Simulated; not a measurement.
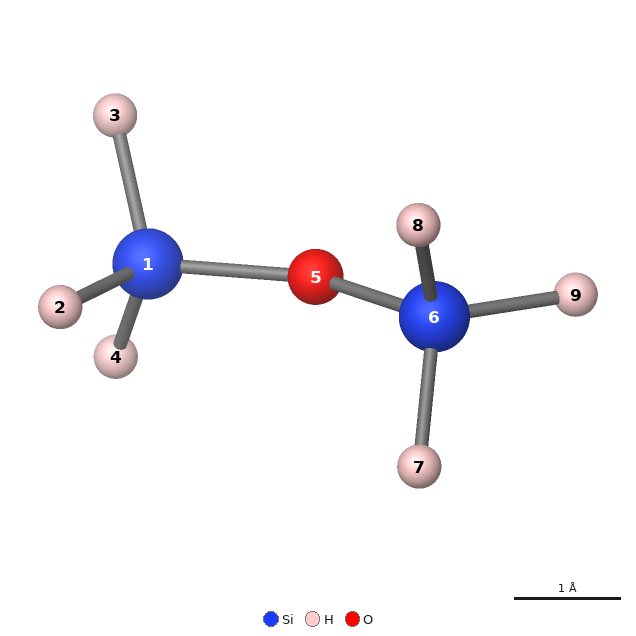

Atoms carry their numbers in the input. The computed geometry is a stationary point of PBE0-D4/def2-TZVP, a saddle point of order 1.

Give these bond angles: H2–Si1–O5, H3–Si1–O5, Si1–O5–Si6, O5–Si6–H7, O5–Si6–H9.

| angle | degrees |
| --- | --- |
| H2–Si1–O5 | 110.4 |
| H3–Si1–O5 | 109.2 |
| Si1–O5–Si6 | 147.1 |
| O5–Si6–H7 | 110.3 |
| O5–Si6–H9 | 108.2 |

Run time: the PBE0-D4/def2-TZVP relaxation behind this (9 atoms in its input) took 9 s (wall time) on 4 threads of AMD EPYC 7R13. The host was shared, and the program was a development build.
